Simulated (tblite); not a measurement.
**Molecular dynamics of C4H3FN2 (part 1 of 2)**

System: C4H3FN2 (2-fluoropyrimidine), SMILES Fc1ncccn1.
Method: GFN2-xTB Langevin dynamics, gas phase (tblite 0.8.0).

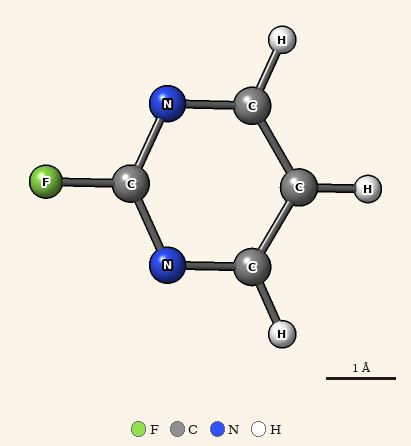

Fig. 1: The starting structure (ball-and-stick view, seen at a tilt). Bond lengths as drawn: C–C 1.39 Å, C–F 1.33 Å, C–H 1.08 Å and C–N 1.31 to 1.32 Å.

### Input file
```
{"job": {"dt": 1.5, "steps": 8000, "equilibration": 400, "friction": 0.005, "h_mass": 4.0, "temperature": 400, "xc": "GFN2-xTB", "basis": "xTB", "kind": "md"}, "charge": 0, "multiplicity": 1}
F      2.798303    -0.065841     0.028567
C      1.473737    -0.033555     0.010568
N      0.870884    -1.194712    -0.118153
C     -0.452016    -1.160308    -0.135262
C     -1.157596     0.029908    -0.024388
C     -0.398508     1.184748     0.105746
N      0.924528     1.155538     0.123510
H     -0.943679    -2.117865    -0.241197
H     -2.233807     0.055883    -0.038559
H     -0.846316     2.164822     0.199057
```

The first line tells a small driver script what to run in tblite; the rest is the geometry in Å.

Machine: 1 CPU thread, shared host.

Launch command:
```bash
OMP_NUM_THREADS=1 python <driver script> task.json out
```

### Output
```
t/fs     T/K   E - E0/eV
     0.0    340.9    -0.0000
   525.0    266.4     0.3623
  1050.0    426.0     0.4287
  1575.0    575.7     0.3252
  2100.0    386.6     0.5348
  2625.0    386.6     0.5041
  3150.0    281.4     0.4325
  3675.0    422.5     0.4478
  4200.0    292.2     0.2935
  4725.0    357.1     0.3421
  5250.0    595.0     0.3170
  5775.0    493.3     0.4818
  6300.0    510.6     0.4153
  6825.0    221.4     0.3632
  7350.0    269.4     0.3454
  7875.0    367.5     0.5198
  8400.0    381.1     0.3754
  8925.0    463.0     0.5848
  9450.0    691.9     0.6345
  9975.0    406.7     0.4047
 10500.0    417.8     0.4166
 11025.0    359.9     0.3778
 11550.0    261.2     0.3034
 12075.0    594.3     0.2859
 12600.0    387.8     0.4328
```

### Trajectory as extended XYZ (Å, eV, eV/Å), 25 frames, from step=0 to step=8400
```
10
Properties=species:S:1:pos:R:3:forces:R:3 step=0 time_fs=0.0 energy=-562.14270 temperature=340.9
F     2.7983   -0.0658    0.0286   -0.0010   0.0010   0.0000
C     1.4737   -0.0336    0.0106    0.0000  -0.0010  -0.0010
N     0.8709   -1.1947   -0.1182    0.0010  -0.0010   0.0020
C    -0.4520   -1.1603   -0.1353    0.0010   0.0000  -0.0020
C    -1.1576    0.0299   -0.0244    0.0000   0.0000   0.0000
C    -0.3985    1.1847    0.1057    0.0000   0.0000  -0.0010
N     0.9245    1.1555    0.1235    0.0000  -0.0020   0.0010
H    -0.9437   -2.1179   -0.2412    0.0000   0.0010   0.0000
H    -2.2338    0.0559   -0.0386    0.0000   0.0000   0.0000
H    -0.8463    2.1648    0.1991    0.0000   0.0010   0.0000
10
Properties=species:S:1:pos:R:3:forces:R:3 step=350 time_fs=525.0 energy=-561.78037 temperature=266.4
F     1.9751   -1.6668    1.1989   -1.0550   0.1180  -0.6330
C     0.8278   -1.1450    0.6382    3.0140   0.4880   2.1130
N    -0.1603   -1.9465    0.4803    0.0730  -0.9210   0.0520
C    -1.2025   -1.3419   -0.0096    0.0680   0.5950  -0.4250
C    -1.2182    0.0012   -0.3752   -1.0660  -1.2810  -0.2530
C    -0.1287    0.7325   -0.0932    1.9080   0.1780   0.5510
N     0.9136    0.1453    0.5073   -0.0080   0.5420  -0.7010
H    -1.9674   -2.0142   -0.1854   -1.8360  -0.8310  -0.3760
H    -2.0394    0.3637   -0.9147   -0.9750   0.5690  -0.4180
H     0.0320    1.7469   -0.3839   -0.1240   0.5430   0.0900
10
Properties=species:S:1:pos:R:3:forces:R:3 step=700 time_fs=1050.0 energy=-561.71403 temperature=426.0
F     1.0487   -1.9048    1.8549   -0.0910   0.3570   0.0010
C     0.2373   -1.1255    1.1296    0.5320   0.2360   1.3140
N    -0.4815   -1.8153    0.2477    1.2720   0.2060   1.0620
C    -1.2441   -1.0604   -0.4408   -1.6580   1.3400  -1.7550
C    -1.3406    0.3581   -0.3538    0.3760  -2.1310   0.5140
C    -0.5765    0.9274    0.5880    2.2770  -2.5500   2.3020
N     0.2397    0.1569    1.4338   -1.1520  -0.1720  -2.2130
H    -1.8131   -1.5738   -1.1883   -0.4810  -0.1810  -0.3660
H    -2.0296    0.9278   -0.8679   -1.0490   0.7240  -1.2710
H    -0.4540    1.9311    0.7523   -0.0260   2.1720   0.4110
10
Properties=species:S:1:pos:R:3:forces:R:3 step=1050 time_fs=1575.0 energy=-561.81747 temperature=575.7
F    -0.1140   -2.9471    1.9592    0.3700   0.0930  -0.1800
C    -0.4164   -1.8203    1.3448   -1.1250   1.4360   0.9020
N    -0.0035   -1.6063    0.1326    0.4420  -1.3790  -0.7340
C    -0.4615   -0.5674   -0.5420    0.1620  -0.5780   0.1540
C    -1.2067    0.3753    0.0717   -1.8310   1.7220   0.0610
C    -1.6337    0.0779    1.3549    0.7260  -0.3710   1.0560
N    -1.2348   -0.9992    2.0392    0.1520  -0.0830  -1.2310
H    -0.4051   -0.5311   -1.5959    0.9170  -0.2280  -0.9020
H    -1.6350    1.2472   -0.4762    0.5030  -0.7760   0.5810
H    -2.2823    0.7450    1.8823   -0.3160   0.1640   0.2920
10
Properties=species:S:1:pos:R:3:forces:R:3 step=1400 time_fs=2100.0 energy=-561.60793 temperature=386.6
F    -0.6737   -2.6681    4.0894    0.7350  -2.2460   3.1190
C    -0.7070   -1.9385    3.0827   -3.2530   2.4750  -3.0140
N    -0.1158   -2.3081    1.9901    1.6890  -0.6920  -0.5260
C    -0.1705   -1.5528    0.9084   -0.9620   1.2800   0.7300
C    -0.9361   -0.3870    0.9099    0.8940   0.2840  -1.0360
C    -1.6808   -0.2179    2.0396   -1.8090   0.8130   1.1040
N    -1.6989   -1.0002    3.0986    2.0940  -0.5760   0.1020
H     0.3581   -1.7773    0.0322    0.7140  -0.8780  -0.7440
H    -0.9249    0.3521    0.0805   -0.1110  -0.7870   0.7390
H    -2.4329    0.5510    2.1721    0.0080   0.3280  -0.4740
10
Properties=species:S:1:pos:R:3:forces:R:3 step=1750 time_fs=2625.0 energy=-561.63857 temperature=386.6
F    -0.1975   -1.3054    4.7735    0.0420  -0.1670   0.1000
C    -0.3054   -1.2664    3.4651   -0.5410   2.4430  -0.9360
N     0.1348   -2.2877    2.7569    0.1800   0.4950   3.4260
C     0.0933   -2.1021    1.5031   -0.8150   0.7600  -3.2820
C    -0.6650   -1.0917    0.8958    0.1090  -0.4280   0.2410
C    -1.1698   -0.0960    1.7155    1.5600  -0.4850   0.0860
N    -0.7786   -0.0567    2.9708   -0.0260  -2.7130   1.8280
H     0.6569   -2.7535    0.8812    0.2580  -0.7250  -0.3560
H    -0.7987   -1.1160   -0.1532   -0.1760   0.1450  -0.6870
H    -1.6399    0.7807    1.3685   -0.5910   0.6740  -0.4190
10
Properties=species:S:1:pos:R:3:forces:R:3 step=2100 time_fs=3150.0 energy=-561.71019 temperature=281.4
F    -1.9696   -1.2610    4.1381    0.3570  -0.2120  -0.6520
C    -1.6059   -1.4813    2.8650   -1.1300   0.5700  -0.1410
N    -1.6575   -2.7128    2.4178    0.7630   0.7850   0.3370
C    -1.1716   -2.8950    1.1787   -1.0390  -3.3440   1.4740
C    -0.8342   -1.8747    0.3578   -0.2710   0.2080   0.2230
C    -1.1127   -0.6166    0.8897    1.1500  -0.3330  -0.6050
N    -1.4150   -0.3794    2.1204   -0.4620  -0.9200   1.9240
H    -1.1849   -4.0478    1.0409    0.3730   1.9980  -0.6430
H    -0.4247   -2.0324   -0.5992    0.2310   0.0160  -0.8120
H    -0.8751    0.2498    0.3588    0.0290   1.2320  -1.1050
10
Properties=species:S:1:pos:R:3:forces:R:3 step=2450 time_fs=3675.0 energy=-561.69492 temperature=422.5
F     0.5857   -1.0820    4.3948    0.5130  -0.4720   0.7240
C    -0.0570   -1.1680    3.2743   -0.7490   2.4910  -2.2250
N    -0.7878   -2.2425    2.9854    1.6250   1.0010   1.1640
C    -1.5048   -2.0936    1.9233   -2.7940  -0.3820  -1.9390
C    -1.6622   -0.9291    1.1544    0.1270  -0.5360  -0.3640
C    -0.7808    0.0949    1.4605    0.9050   0.6800   0.6630
N     0.0264    0.0122    2.5306   -0.9220  -2.7210   0.6480
H    -2.2241   -2.9084    1.6386    0.9950   0.3530   0.5100
H    -2.3979   -0.9704    0.3284    0.7470   0.4230   0.6380
H    -0.6322    1.0592    0.9297   -0.4490  -0.8370   0.1810
10
Properties=species:S:1:pos:R:3:forces:R:3 step=2800 time_fs=4200.0 energy=-561.84921 temperature=292.2
F     1.6011   -1.2258    3.5854    0.3900   0.7130  -0.4250
C     0.5666   -1.0515    2.7776   -1.3390  -0.6670   0.6760
N    -0.4596   -1.8365    3.1780    1.1880   0.4130  -1.0800
C    -1.4934   -1.8801    2.3793   -1.0830   0.6770  -0.1100
C    -1.6383   -0.9686    1.2751    1.3360  -1.2230   1.4280
C    -0.5125   -0.2074    1.0011   -0.5120   0.4680   0.1030
N     0.5769   -0.2141    1.7696    0.4870  -0.5430   0.1190
H    -2.2242   -2.6165    2.7755    0.0660   0.7310  -0.8430
H    -2.4881   -0.8851    0.6621   -0.7800  -0.2270  -0.4030
H    -0.5295    0.4997    0.1559    0.2470  -0.3420   0.5350
10
Properties=species:S:1:pos:R:3:forces:R:3 step=3150 time_fs=4725.0 energy=-561.80063 temperature=357.1
F     0.5160   -0.8277    3.9533    0.6550   0.2480   0.4880
C    -0.3186   -0.9455    2.9684   -1.0520  -0.4980  -1.8300
N    -0.9591   -2.1015    2.8823    1.2890   0.3470   1.1310
C    -1.8960   -2.2782    1.9834   -1.4900  -0.9760   0.9320
C    -2.2992   -1.2193    1.2153    0.0960   0.9150  -0.4040
C    -1.4822   -0.0543    1.3102   -1.3750  -1.2690  -1.0640
N    -0.4576    0.0763    2.1021    0.1490  -0.4210   1.3240
H    -2.4740   -3.2402    2.1592    0.8220   1.0590  -0.7880
H    -3.1853   -1.2318    0.5778    0.4930  -0.0220   0.2010
H    -1.7703    0.7197    0.6252    0.4120   0.6170   0.0100
10
Properties=species:S:1:pos:R:3:forces:R:3 step=3500 time_fs=5250.0 energy=-561.82569 temperature=595.0
F     0.7677   -0.1404    2.4756    0.6250  -0.3000  -0.2480
C    -0.2913   -0.8180    2.0622    0.8780  -0.7740   1.2170
N    -0.3142   -2.1183    2.1865    0.1990  -0.8110   0.1620
C    -1.4757   -2.6821    1.8650    1.0960  -0.2530  -0.6070
C    -2.5586   -1.9729    1.4082   -0.7700  -0.8900   0.4410
C    -2.4425   -0.6079    1.5307   -1.0240  -0.4670  -1.4110
N    -1.2834   -0.0812    1.7609   -0.9310   2.9020  -0.0720
H    -1.4908   -3.7521    1.8223    0.1530  -0.4200   0.3050
H    -3.4278   -2.5523    1.1106   -0.0310   0.5480   0.0770
H    -3.2571    0.0294    1.2476   -0.1940   0.4640   0.1360
10
Properties=species:S:1:pos:R:3:forces:R:3 step=3850 time_fs=5775.0 energy=-561.66089 temperature=493.3
F     0.7819   -0.1982    0.7856   -1.7490  -1.0760   0.3340
C    -0.2089   -1.1419    1.0265    1.6980  -0.4810  -0.8910
N     0.0144   -2.2997    0.4601    0.1260  -1.4330  -0.1440
C    -0.8200   -3.3547    0.7333    2.5510   0.8990  -2.1040
C    -1.8797   -3.1456    1.5051   -3.1080   0.5730   2.2930
C    -2.0176   -1.8713    2.1284    0.1680   0.4300   0.4910
N    -1.1694   -0.8821    1.8581   -0.8330   0.2890   0.9630
H    -0.5999   -4.3446    0.2625    0.0240   1.1530   0.3330
H    -2.6493   -3.9210    1.6658    0.5850   0.4790   0.1310
H    -2.7112   -1.5652    2.9757    0.5370  -0.8330  -1.4060
10
Properties=species:S:1:pos:R:3:forces:R:3 step=4200 time_fs=6300.0 energy=-561.72740 temperature=510.6
F     2.1399   -1.9270    1.8495   -0.0190  -0.6610  -0.4740
C     1.1761   -2.5387    1.1463    0.3320   1.3710  -1.4740
N     1.2781   -2.4893   -0.1912   -0.4730  -0.6040   1.3070
C     0.2059   -2.9042   -0.8965    1.6920   0.6780   1.0590
C    -0.9849   -3.2191   -0.3369    0.1790  -0.0650   3.3110
C    -0.9485   -3.1851    1.1185   -0.1460   0.1390  -1.5100
N     0.1304   -2.8688    1.8536   -2.0110  -0.6770  -0.8820
H     0.3943   -2.8759   -1.9163    0.1260  -0.0200  -1.7700
H    -1.8819   -3.4754   -0.8503   -0.1780  -0.0460  -0.1950
H    -1.9276   -3.3399    1.5623    0.4980  -0.1140   0.6270
10
Properties=species:S:1:pos:R:3:forces:R:3 step=4550 time_fs=6825.0 energy=-561.77954 temperature=221.4
F     3.2681   -2.9685    0.4981   -1.2870   0.2960  -0.4590
C     1.8957   -2.8360    0.4741    2.5240   0.0040  -0.3920
N     1.3670   -2.3530   -0.6167    1.2510   0.2400  -0.9600
C     0.0706   -2.2680   -0.6366   -1.6270   0.4230  -1.0350
C    -0.6473   -2.6421    0.4672   -0.7310  -0.6870   0.9930
C     0.0254   -3.1158    1.5682    0.7270  -0.1140   1.3390
N     1.3471   -3.2087    1.5754   -0.3100  -0.1760   0.4090
H    -0.5406   -1.9063   -1.5224    1.3930  -0.3170   0.8040
H    -1.6975   -2.6820    0.4942   -1.0840   0.2750  -0.1280
H    -0.3090   -3.3890    2.5707   -0.8560   0.0560  -0.5710
```

Timing: the tblite run behind this (10 atoms in its input) took 34 s on one thread of Arm Neoverse V1, with a peak memory of 0.46 GiB. The machine was shared with other jobs, which can slow a run.
